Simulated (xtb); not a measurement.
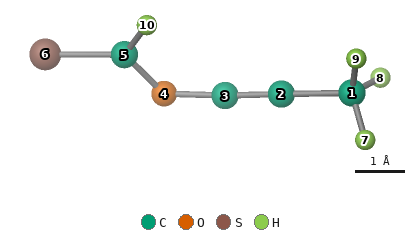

Fig. 1: The structure as given in the input (ball-and-stick view, seen at a tilt; atoms are numbered from 1 in the order of the input).

# C4H4OS: geometry relaxation (part 1 of 3)

C4H4OS, SMILES CC#COC=S, computed with GFN2-xTB (xtb 6.7.1).

The geometry: force field.

Input (input.xyz)
```
10
C4H4OS
C      0.72720    -2.07860    -0.56880
C     -0.04290    -0.80600    -0.25040
C     -0.66830     0.20490     0.00680
O     -1.23430     1.32370     0.31400
C     -0.55760     2.36310     0.67150
S     -1.34740     3.79750     1.06990
H      0.38220    -2.85560     0.06620
H      0.53550    -2.30540    -1.62680
H      1.76090    -1.88560    -0.40600
H      0.52790     2.19080     0.72650
```

Run as:
```bash
xtb input.xyz --gfn 2 --ohess --json --chrg 0 --parallel 1 > run.log 2> xtb.err
```

What the program printed
```
* xtb version 6.7.1
   ID    Z sym.   atoms
    1    6 C      1-3, 5
    2    8 O      4
    3   16 S      6
    4    1 H      7-10

           -------------------------------------------------
          |                Calculation Setup                |
           -------------------------------------------------

          program call               : xtb input.xyz --gfn 2 --ohess --json --chrg 0 --parallel 1
          coordinate file            : input.xyz
          omp threads                :                     1

           -------------------------------------------------
          |                 G F N 2 - x T B                 |
           -------------------------------------------------

      * Hamiltonian:
        H0-scaling (s, p, d)           1.850000    2.230000    2.230000
        zeta-weighting                 0.500000
      * Dispersion:
        s8                             2.700000
        a1                             0.520000
        a2                             5.000000
        s9                             5.000000
      * Repulsion:
        kExp                           1.500000    1.000000
        rExp                           1.000000
      * Coulomb:
        alpha                          2.000000
        third order                    shell-resolved
        anisotropic                    true
        a3                             3.000000
        a5                             4.000000
        cn-shift                       1.200000
        cn-exp                         4.000000
        max-rad                        5.000000

          ...................................................
          :                      SETUP                      :
          :.................................................:
          :  # basis functions                  34          :
          :  # atomic orbitals                  33          :
          :  # shells                           17          :
          :  # electrons                        32          :
          :  max. iterations                   250          :
          :  Hamiltonian                  GFN2-xTB          :
          :  restarted?                      false          :
          :  GBSA solvation                  false          :
          :  PC potential                    false          :
          :  electronic temp.          300.0000000     K    :
          :  accuracy                    1.0000000          :
          :  -> integral cutoff          0.2500000E+02      :
          :  -> integral neglect         0.1000000E-07      :
          :  -> SCF convergence          0.1000000E-05 Eh   :
          :  -> wf. convergence          0.1000000E-03 e    :
          :  Broyden damping             0.4000000          :
          :  net charge                          0          :
          :  unpaired electrons                  0          :
          ...................................................

 iter      E             dE          RMSdq      gap      omega  full diag
   1    -17.9745709 -0.179746E+02  0.671E+00    3.19       0.0  T
   2    -17.9889281 -0.143572E-01  0.517E+00    1.49       1.0  T
   3    -18.0386191 -0.496910E-01  0.280E+00    2.12       1.0  T
   4    -18.0485774 -0.995831E-02  0.953E-01    1.62       1.0  T
   5    -18.0557503 -0.717288E-02  0.301E-01    1.62       1.0  T
   6    -18.0559799 -0.229544E-03  0.259E-01    1.70       1.0  T
   7    -18.0561915 -0.211652E-03  0.328E-02    1.67       1.0  T
   8    -18.0561935 -0.193094E-05  0.151E-02    1.67       2.1  T
   9    -18.0561937 -0.251739E-06  0.432E-03    1.67       7.3  T
  10    -18.0561938 -0.607015E-07  0.147E-03    1.67      21.5  T
  11    -18.0561938 -0.181060E-08  0.551E-04    1.67      57.3  T
  12    -18.0561938  0.209361E-10  0.319E-04    1.67      99.1  T

   *** convergence criteria satisfied after 12 iterations ***

         #    Occupation            Energy/Eh            Energy/eV
      -------------------------------------------------------------
         1        2.0000           -0.7790125             -21.1980
       ...           ...                  ...                  ...
        10        2.0000           -0.5145574             -14.0018
        11        2.0000           -0.5138368             -13.9822
        12        2.0000           -0.4818853             -13.1128
        13        2.0000           -0.4509676             -12.2715
        14        2.0000           -0.4363327             -11.8732
        15        2.0000           -0.3998590             -10.8807
        16        2.0000           -0.3629713              -9.8770 (HOMO)
        17                         -0.3017274              -8.2104 (LUMO)
        18                         -0.1962371              -5.3399
        19                         -0.1605263              -4.3681
        20                         -0.1483454              -4.0367
        21                         -0.0480869              -1.3085
       ...                                ...                  ...
        33                          1.3130356              35.7295
      -------------------------------------------------------------
                  HL-Gap            0.0612439 Eh            1.6665 eV
             Fermi-level           -0.3323494 Eh           -9.0437 eV

 SCC (total)                   0 d,  0 h,  0 min,  0.006 sec
 SCC setup                      ...        0 min,  0.000 sec (  1.617%)
 Dispersion                     ...        0 min,  0.000 sec (  0.831%)
 classical contributions        ...        0 min,  0.000 sec (  0.150%)
 integral evaluation            ...        0 min,  0.001 sec ( 11.899%)
 iterations                     ...        0 min,  0.004 sec ( 60.892%)
 molecular gradient             ...        0 min,  0.001 sec ( 23.179%)
 printout                       ...        0 min,  0.000 sec (  1.198%)

         :::::::::::::::::::::::::::::::::::::::::::::::::::::
         ::                     SUMMARY                     ::
         :::::::::::::::::::::::::::::::::::::::::::::::::::::
         :: total energy             -17.811784090645 Eh    ::
         :: gradient norm              0.108930686248 Eh/a0 ::
         :: HOMO-LUMO gap              1.666531970727 eV    ::
         ::.................................................::
         :: SCC energy               -18.056217716058 Eh    ::
         :: -> isotropic ES            0.012413843109 Eh    ::
         :: -> anisotropic ES          0.002809073366 Eh    ::
         :: -> anisotropic XC          0.008042803521 Eh    ::
         :: -> dispersion             -0.005445331996 Eh    ::
         :: repulsion energy           0.244433625413 Eh    ::
         :: add. restraining           0.000000000000 Eh    ::
         :: total charge              -0.000000000000 e     ::
         :::::::::::::::::::::::::::::::::::::::::::::::::::::

      -----------------------------------------------------------
     |                   =====================                   |
     |                        A N C O P T                        |
     |                   =====================                   |
     |               Approximate Normal Coordinate               |
     |                Rational Function Optimizer                |
      -----------------------------------------------------------

          ...................................................
          :                      SETUP                      :
          :.................................................:
          :   optimization level            normal          :
          :   max. optcycles                   200          :
          :   ANC micro-cycles                  20          :
          :   degrees of freedom                24          :
          :.................................................:
          :   RF solver                   davidson          :
          :   write xtbopt.log                true          :
          :   linear?                        false          :
          :   energy convergence         0.5000000E-05 Eh   :
          :   grad. convergence          0.1000000E-02 Eh/α :
          :   maximum RF displ.          1.0000000          :
          :   Hlow (freq-cutoff)         0.1000000E-01      :
          :   Hmax (freq-cutoff)         5.0000000          :
          :   S6 in model hess.         20.0000000          :
          ...................................................

generating ANC from exact Hessian ...
Using Lindh-Hessian (1995)
 Shifting diagonal of input Hessian by    9.5623121862710176E-003
 Lowest  eigenvalues of input Hessian
    0.000000    0.000000    0.000000    0.000000    0.000000    0.000000
    0.010000    0.010518    0.011788    0.026682    0.039490    0.052806
    0.070876    0.081167    0.092758    0.129260    0.152459    0.159933
 Highest eigenvalues
    1.145188    1.238440    1.258672    1.607537    1.970173    2.739697

........................................................................
.............................. CYCLE    1 ..............................
........................................................................

 iter      E             dE          RMSdq      gap      omega  full diag
   1    -18.0561938 -0.180562E+02  0.491E-05    1.67       0.0  T
   2    -18.0561938  0.365930E-12  0.294E-05    1.67    1075.7  T
   3    -18.0561938 -0.369482E-12  0.251E-05    1.67    1260.9  T
     SCC iter.                  ...        0 min,  0.001 sec
     gradient                   ...        0 min,  0.001 sec
 * total energy  :   -17.8117841 Eh     change       -0.2390301E-09 Eh
   gradient norm :     0.1089343 Eh/α   predicted     0.0000000E+00 (-100.00%)
   displ. norm   :     0.1921665 α      lambda       -0.1246367E-01
   maximum displ.:     0.0869986 α      in ANC's #14, #12, #7, ...

........................................................................
.............................. CYCLE    2 ..............................
........................................................................

 iter      E             dE          RMSdq      gap      omega  full diag
   1    -18.0779326 -0.180779E+02  0.442E-01    1.73       0.0  T
   2    -18.0780244 -0.917844E-04  0.349E-01    1.80       1.0  T
   3    -18.0784768 -0.452334E-03  0.171E-01    1.76       1.0  T
   4    -18.0784967 -0.199344E-04  0.105E-01    1.77       1.0  T
   5    -18.0785463 -0.495814E-04  0.254E-02    1.77       1.2  T
   6    -18.0785502 -0.395135E-05  0.913E-03    1.77       3.5  T
   7    -18.0785504 -0.166021E-06  0.319E-03    1.77       9.9  T
   8    -18.0785504 -0.777522E-08  0.124E-03    1.77      25.5  T
   9    -18.0785504 -0.684491E-09  0.447E-04    1.77      70.7  T
  10    -18.0785504 -0.320931E-09  0.152E-04    1.77     208.3  T
     SCC iter.                  ...        0 min,  0.003 sec
     gradient                   ...        0 min,  0.001 sec
 * total energy  :   -17.8202424 Eh     change       -0.8458289E-02 Eh
   gradient norm :     0.0484056 Eh/α   predicted    -0.6461968E-02 ( -23.60%)
   displ. norm   :     0.1594231 α      lambda       -0.4361121E-02
   maximum displ.:     0.0821068 α      in ANC's #5, #14, #12, ...

........................................................................
.............................. CYCLE    3 ..............................
........................................................................

 iter      E             dE          RMSdq      gap      omega  full diag
   1    -18.0864734 -0.180865E+02  0.372E-01    1.84       0.0  T
   2    -18.0865361 -0.627099E-04  0.285E-01    1.89       1.0  T
   3    -18.0868462 -0.310152E-03  0.151E-01    1.86       1.0  T
   4    -18.0868768 -0.306139E-04  0.833E-02    1.87       1.0  T
   5    -18.0869063 -0.294936E-04  0.180E-02    1.88       1.8  T
   6    -18.0869081 -0.174567E-05  0.633E-03    1.87       5.0  T
   7    -18.0869081 -0.699400E-07  0.201E-03    1.87      15.8  T
   8    -18.0869081 -0.272152E-08  0.969E-04    1.87      32.6  T
   9    -18.0869081 -0.525755E-09  0.273E-04    1.87     115.7  T
     SCC iter.                  ...        0 min,  0.003 sec
     gradient                   ...        0 min,  0.001 sec
 * total energy  :   -17.8216554 Eh     change       -0.1412980E-02 Eh
   gradient norm :     0.0152146 Eh/α   predicted    -0.2235981E-02 (  58.25%)
   displ. norm   :     0.1218240 α      lambda       -0.1078371E-02
   maximum displ.:     0.0896270 α      in ANC's #5, #4, #8, ...

........................................................................
.............................. CYCLE    4 ..............................
........................................................................

 iter      E             dE          RMSdq      gap      omega  full diag
   1    -18.0838002 -0.180838E+02  0.169E-01    1.87       0.0  T
   2    -18.0838016 -0.139315E-05  0.103E-01    1.87       1.0  T
   3    -18.0837730  0.285766E-04  0.654E-02    1.87       1.0  T
   4    -18.0838053 -0.322451E-04  0.158E-02    1.87       2.0  T
   5    -18.0838066 -0.130501E-05  0.710E-03    1.87       4.5  T
   6    -18.0838067 -0.188726E-06  0.198E-03    1.87      16.0  T
   7    -18.0838068 -0.175427E-07  0.543E-04    1.87      58.2  T
   8    -18.0838068 -0.237307E-09  0.140E-04    1.87     225.8  T
     SCC iter.                  ...        0 min,  0.002 sec
     gradient                   ...        0 min,  0.001 sec
 * total energy  :   -17.8220031 Eh     change       -0.3477503E-03 Eh
   gradient norm :     0.0097811 Eh/α   predicted    -0.5471894E-03 (  57.35%)
   displ. norm   :     0.0524702 α      lambda       -0.2833719E-03
   maximum displ.:     0.0324431 α      in ANC's #5, #1, #6, ...

........................................................................
.............................. CYCLE    5 ..............................
........................................................................

 iter      E             dE          RMSdq      gap      omega  full diag
   1    -18.0837761 -0.180838E+02  0.958E-02    1.86       0.0  T
   2    -18.0837750  0.104418E-05  0.661E-02    1.86       1.0  T
   3    -18.0837703  0.469457E-05  0.489E-02    1.86       1.0  T
   4    -18.0837852 -0.149217E-04  0.673E-03    1.86       4.7  T
   5    -18.0837855 -0.243705E-06  0.217E-03    1.86      14.6  T
   6    -18.0837855  0.205371E-08  0.941E-04    1.86      33.6  T
   7    -18.0837855 -0.380592E-08  0.376E-04    1.86      84.0  T
     SCC iter.                  ...        0 min,  0.002 sec
     gradient                   ...        0 min,  0.001 sec
 * total energy  :   -17.8221382 Eh     change       -0.1351119E-03 Eh
   gradient norm :     0.0052750 Eh/α   predicted    -0.1420756E-03 (   5.15%)
   displ. norm   :     0.0219547 α      lambda       -0.4681649E-04
   maximum displ.:     0.0150165 α      in ANC's #6, #4, #13, ...

........................................................................
.............................. CYCLE    6 ..............................
........................................................................
```

Timing: the xtb run behind this (10 atoms in its input) needed 0.33 s of wall time on one thread of Arm Neoverse V1. The host was shared with other jobs.
